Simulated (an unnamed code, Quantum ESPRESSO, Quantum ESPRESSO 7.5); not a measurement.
**Evanescent states of CsPbBr3, cubic perovskite type, lattice constant set to 5.88 Å**

Aim: how fast states decay in the gap of CsPbBr3, cubic perovskite type, lattice constant set to 5.88 Å.

Program: Quantum ESPRESSO 7.5. Level of theory: plane-wave DFT, PBE, GBRV ultrasoft pseudopotentials (cross-check by the unnamed code with PAW datasets). Results are calculated unless marked as measured.

**1. The starting structure**

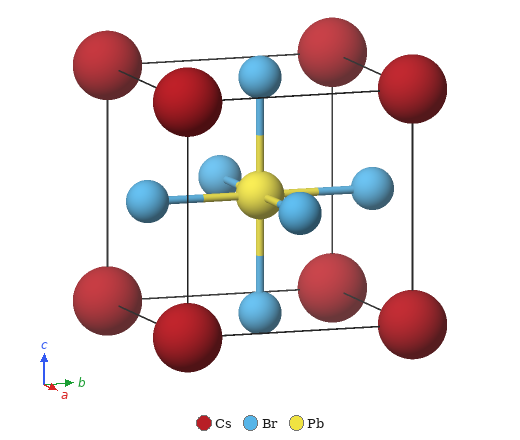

The cell as given, from the side, with the c axis up (caesium red, bromine blue, lead yellow). Some periodic images of atoms are drawn too.

**2. Ground state**

pwcond needs a cell whose third axis lies along the current and stands perpendicular to the other two.

scf.in

```
&control
  prefix = 'scf'
  outdir = './out'
  pseudo_dir = './pseudo'
  calculation = 'scf'
  tprnfor = .true.
/
&system
  ibrav = 0
  nat = 5
  ntyp = 3
  ecutwfc = 40
  ecutrho = 200
  occupations = 'fixed'
  nbnd = 26
/
&electrons
  conv_thr = 1e-09
  mixing_beta = 0.6
  electron_maxstep = 120
/
ATOMIC_SPECIES
  Cs  132.9055  cs_pbe_v1.uspp.F.UPF
  Br  79.9040  br_pbe_v1.4.uspp.F.UPF
  Pb  207.2000  pb_pbe_v1.uspp.F.UPF
CELL_PARAMETERS angstrom
  5.88000000000000 0.00000000000000 0.00000000000000
  0.00000000000000 5.88000000000000 0.00000000000000
  0.00000000000000 0.00000000000000 5.88000000000000
ATOMIC_POSITIONS crystal
  Cs  0.000000000000 0.000000000000 0.000000000000
  Br  0.500000000000 0.500000000000 0.000000000000
  Pb  0.500000000000 0.500000000000 0.500000000000
  Br  0.500000000000 0.000000000000 0.500000000000
  Br  0.000000000000 0.500000000000 0.500000000000
K_POINTS automatic
  6 6 6 0 0 0
```

Launch:

```console
> OMP_NUM_THREADS=1 mpirun -n 2 pw.x -nk 2 -in scf.in > scf.out
```

Log:

```text
Program PWSCF v.7.5 starts
[citation notice left out]

     Parallel version (MPI & OpenMP), running on       2 processor cores
     Number of MPI processes:                 2
     Threads/MPI process:                     1

     MPI processes distributed on     1 nodes
[...]
Current dimensions of program PWSCF are:
     Max number of different atomic species (ntypx) = 10
     Max number of k-points (npk) =  40000
     Max angular momentum in pseudopotentials (lmaxx) =  4
     Message from routine setup:
     using ibrav=0 with symmetry is DISCOURAGED, use correct ibrav instead

     K-points division:     npool     =       2
     Subspace diagonalization in iterative solution of the eigenvalue problem:
     a serial algorithm will be used

     G-vector sticks info
     --------------------
     sticks:   dense  smooth     PW     G-vecs:    dense   smooth      PW
     Sum        1961    1581    457                65267    46897    7249

     Using Slab Decomposition

     bravais-lattice index     =            0
     lattice parameter (alat)  =      11.1116  a.u.
     unit-cell volume          =    1371.9193 (a.u.)^3
     number of atoms/cell      =            5
     number of atomic types    =            3
     number of electrons       =        44.00
     number of Kohn-Sham states=           26
     kinetic-energy cutoff     =      40.0000  Ry
     charge density cutoff     =     200.0000  Ry
     scf convergence threshold =      1.0E-09
     mixing beta               =       0.6000
     number of iterations used =            8  plain     mixing
     Exchange-correlation= SLA  PW   PBE  PBE
                           (   1   4   3   4   0   0   0)

     celldm(1)=  11.111590  celldm(2)=   0.000000  celldm(3)=   0.000000
     celldm(4)=   0.000000  celldm(5)=   0.000000  celldm(6)=   0.000000

     crystal axes: (cart. coord. in units of alat)
               a(1) = (   1.000000   0.000000   0.000000 )
               a(2) = (   0.000000   1.000000   0.000000 )
               a(3) = (   0.000000   0.000000   1.000000 )

     reciprocal axes: (cart. coord. in units 2 pi/alat)
               b(1) = (  1.000000  0.000000  0.000000 )
               b(2) = (  0.000000  1.000000  0.000000 )
               b(3) = (  0.000000  0.000000  1.000000 )

     PseudoPot. # 1 for Cs read from file:
     ./pseudo/cs_pbe_v1.uspp.F.UPF
     Pseudo is Ultrasoft + core correction, Zval =  9.0
     Generated by new atomic code, or converted to UPF format
     Using radial grid of  905 points,  6 beta functions with:
                l(1) =   0
                l(2) =   0
                l(3) =   1
                l(4) =   1
                l(5) =   2
                l(6) =   2
     Q(r) pseudized with  6 coefficients,  rinner =    1.500   1.500   1.500
                                                       1.500   1.500

     PseudoPot. # 2 for Br read from file:
     ./pseudo/br_pbe_v1.4.uspp.F.UPF
     Pseudo is Ultrasoft + core correction, Zval =  7.0
     Generated by new atomic code, or converted to UPF format
     Using radial grid of  879 points,  6 beta functions with:
                l(1) =   0
                l(2) =   0
                l(3) =   1
                l(4) =   1
                l(5) =   2
                l(6) =   2
     Q(r) pseudized with  8 coefficients,  rinner =    1.100   1.100   1.100
                                                       1.100   1.100

     PseudoPot. # 3 for Pb read from file:
     ./pseudo/pb_pbe_v1.uspp.F.UPF
     Pseudo is Ultrasoft + core correction, Zval = 14.0
     Generated by new atomic code, or converted to UPF format
     Using radial grid of  899 points,  6 beta functions with:
                l(1) =   0
                l(2) =   0
                l(3) =   1
                l(4) =   1
                l(5) =   2
                l(6) =   2
     Q(r) pseudized with  6 coefficients,  rinner =    1.000   1.000   1.000
                                                       1.000   1.000

     atomic species   valence    mass     pseudopotential
     Cs                9.00   132.90550     Cs( 1.00)
     Br                7.00    79.90400     Br( 1.00)
     Pb               14.00   207.20000     Pb( 1.00)

     48 Sym. Ops., with inversion, found

   Cartesian axes

     site n.     atom                  positions (alat units)
         1        Cs     tau(   1) = (   0.0000000   0.0000000   0.0000000  )
         2        Br     tau(   2) = (   0.5000000   0.5000000   0.0000000  )
         3        Pb     tau(   3) = (   0.5000000   0.5000000   0.5000000  )
         4        Br     tau(   4) = (   0.5000000   0.0000000   0.5000000  )
         5        Br     tau(   5) = (   0.0000000   0.5000000   0.5000000  )

     number of k points=    20
                       cart. coord. in units 2pi/alat
        k(    1) = (   0.0000000   0.0000000   0.0000000), wk =   0.0092593
        k(    2) = (   0.0000000   0.0000000   0.1666667), wk =   0.0555556
        k(    3) = (   0.0000000   0.0000000   0.3333333), wk =   0.0555556
        k(    4) = (   0.0000000   0.0000000  -0.5000000), wk =   0.0277778
        k(    5) = (   0.0000000   0.1666667   0.1666667), wk =   0.1111111
        k(    6) = (   0.0000000   0.1666667   0.3333333), wk =   0.2222222
        k(    7) = (   0.0000000   0.1666667  -0.5000000), wk =   0.1111111
        k(    8) = (   0.0000000   0.3333333   0.3333333), wk =   0.1111111
        k(    9) = (   0.0000000   0.3333333  -0.5000000), wk =   0.1111111
        k(   10) = (   0.0000000  -0.5000000  -0.5000000), wk =   0.0277778
[...]
k(   20) = (  -0.5000000  -0.5000000  -0.5000000), wk =   0.0092593

     Dense  grid:    65267 G-vectors     FFT dimensions: (  54,  54,  54)

     Smooth grid:    46897 G-vectors     FFT dimensions: (  45,  45,  45)

     Estimated max dynamical RAM per process >     175.44 MB

     Estimated total dynamical RAM >     334.95 MB

     Check: negative core charge=   -0.000004

     Initial potential from superposition of free atoms

     starting charge      43.9582, renormalised to      44.0000

     negative rho (up, down):  1.444E-02 0.000E+00
     Starting wfcs are   34 randomized atomic wfcs

     total cpu time spent up to now is        9.5 secs

     per-process dynamical memory:    71.3 Mb

     Self-consistent Calculation

     iteration #  1     ecut=    40.00 Ry     beta= 0.60
     Davidson diagonalization with overlap
     ethr =  1.00E-02,  avg # of iterations =  2.5

     Threshold (ethr) on eigenvalues was too large:
     Diagonalizing with lowered threshold

     Davidson diagonalization with overlap
     ethr =  3.29E-04,  avg # of iterations =  3.1

     negative rho (up, down):  1.313E-02 0.000E+00

     total cpu time spent up to now is       24.3 secs

     total energy              =    -368.19887309 Ry
     estimated scf accuracy    <       0.13585084 Ry

     iteration #  2     ecut=    40.00 Ry     beta= 0.60
[...]
negative rho (up, down):  1.345E-02 0.000E+00

[...]
total energy              =    -368.23793059 Ry
     estimated scf accuracy    <       0.01797458 Ry

     iteration #  3     ecut=    40.00 Ry     beta= 0.60
[...]
negative rho (up, down):  1.335E-02 0.000E+00

[...]
total energy              =    -368.24166237 Ry
     estimated scf accuracy    <       0.00080327 Ry

     iteration #  4     ecut=    40.00 Ry     beta= 0.60
[...]
c_bands:  2 eigenvalues not converged
[...]
negative rho (up, down):  1.338E-02 0.000E+00

[...]
total energy              =    -368.24178475 Ry
     estimated scf accuracy    <       0.00004007 Ry

     iteration #  5     ecut=    40.00 Ry     beta= 0.60
[...]
negative rho (up, down):  1.356E-02 0.000E+00

[...]
total energy              =    -368.24182669 Ry
     estimated scf accuracy    <       0.00000422 Ry

     iteration #  6     ecut=    40.00 Ry     beta= 0.60
[...]
negative rho (up, down):  1.361E-02 0.000E+00

[...]
total energy              =    -368.24182866 Ry
     estimated scf accuracy    <       0.00000028 Ry

     iteration #  7     ecut=    40.00 Ry     beta= 0.60
[...]
negative rho (up, down):  1.361E-02 0.000E+00

[...]
total energy              =    -368.24182892 Ry
     estimated scf accuracy    <          9.0E-09 Ry

     iteration #  8     ecut=    40.00 Ry     beta= 0.60
[...]
negative rho (up, down):  1.361E-02 0.000E+00

[...]
End of self-consistent calculation

          k = 0.0000 0.0000 0.0000 (  5887 PWs)   bands (ev):

   -17.6604 -13.0597 -13.0597 -12.9040 -12.9040 -12.9040 -10.9812 -10.2716
   -10.2716  -4.4533  -4.4533  -4.4533  -3.1631  -0.4998  -0.4998  -0.4998
     1.6641   1.6641   1.6641   1.7799   1.7799   1.7799   6.8306   7.9302
     7.9302   8.6841

          k = 0.0000 0.0000 0.1667 (  5855 PWs)   bands (ev):

   -17.6601 -13.0597 -13.0443 -12.9042 -12.9042 -12.9040 -10.9509 -10.3300
   -10.2712  -4.4504  -4.4502  -4.4502  -3.4122  -0.4776  -0.4776  -0.0040
     1.6312   1.6329   1.6329   1.7490   1.7490   1.7669   7.1014   8.0949
     8.1395   8.9380

          k = 0.0000 0.0000 0.3333 (  5830 PWs)   bands (ev):

   -17.6596 -13.0596 -13.0131 -12.9047 -12.9047 -12.9040 -10.8617 -10.4763
   -10.2703  -4.4448  -4.4441  -4.4441  -3.7721  -0.4310  -0.4310   0.7988
     1.5605   1.5605   1.5677   1.6968   1.6968   1.9650   7.2561   7.8297
     8.5344   8.6329

          k = 0.0000 0.0000-0.5000 (  5846 PWs)   bands (ev):

   -17.6594 -13.0596 -12.9972 -12.9049 -12.9049 -12.9039 -10.7694 -10.5975
   -10.2698  -4.4422  -4.4411  -4.4411  -3.9139  -0.4065  -0.4065   1.0173
     1.5203   1.5203   1.5371   1.6742   1.6742   2.3791   6.3961   8.2695
     8.8850   8.9427

          k = 0.0000 0.1667 0.1667 (  5858 PWs)   bands (ev):

   -17.6599 -13.0521 -13.0363 -12.9045 -12.9042 -12.9042 -10.9223 -10.3542
   -10.3017  -4.4550  -4.4474  -4.4438  -3.6368  -0.4529  -0.1434   0.1537
     1.4764   1.6065   1.6821   1.7110   1.7413   1.8221   7.3285   8.2475
     8.2696   8.7099

          k = 0.0000 0.1667 0.3333 (  5842 PWs)   bands (ev):

   -17.6594 -13.0494 -13.0072 -12.9049 -12.9047 -12.9042 -10.8375 -10.4813
   -10.3126  -4.4535  -4.4422  -4.4416  -3.9746  -0.4007   0.0028   0.8056
     1.3637   1.5410   1.6462   1.6702   1.8008   2.0196   7.1390   7.9684
     8.4551   8.6673

[...]
highest occupied, lowest unoccupied level (ev):     3.8042    5.3647

!    total energy              =    -368.24182893 Ry
     estimated scf accuracy    <          7.5E-10 Ry

     The total energy is the sum of the following terms:
     one-electron contribution =     -97.82421215 Ry
     hartree contribution      =      68.47815092 Ry
     xc contribution           =    -172.13612980 Ry
     ewald contribution        =    -166.75963790 Ry

     convergence has been achieved in   8 iterations

     negative rho (up, down):  1.361E-02 0.000E+00

     Forces acting on atoms (cartesian axes, Ry/au):

     atom    1 type  1   force =     0.00000000    0.00000000    0.00000000
     atom    2 type  2   force =     0.00000000    0.00000000    0.00000000
     atom    3 type  3   force =     0.00000000    0.00000000    0.00000000
     atom    4 type  2   force =     0.00000000    0.00000000    0.00000000
     atom    5 type  2   force =     0.00000000    0.00000000    0.00000000

     Total force =     0.000000     Total SCF correction =     0.000000

[...]
=------------------------------------------------------------------------------=
   JOB DONE.
=------------------------------------------------------------------------------=
```

The job ended after 2.1 min (2 MPI ranks of Arm Neoverse N1, shared host; peak memory 0.41 GiB; 2.9 min of CPU time).

Numbers from this step:

```
free energy                          : -5010.1853 eV
valence top, on the run's zero       : 3.804 eV
conduction bottom, on the run's zero : 5.365 eV
gap by band count                    : 1.561 eV
```

The run needed 8 iterations to bring the estimated error under 1e-09 Ry.

(Part 1 of 4 ends here.)

[Logs are printed without paths, hosts, clocks, repeated set-up lines and the standing remarks that a program may print on its own settings, such as how far it seeks lower states.]

[Hosts, paths, dates, database ids (printed as entryN), source tags and the programs' standing remarks are cut or masked in the printed files.]

[Maps of the electrostatic potential energy from the unnamed code leave out the sawtooth potential of an applied field or a dipole correction, so their vacuum need not be flat; planar profiles and work functions include it.]
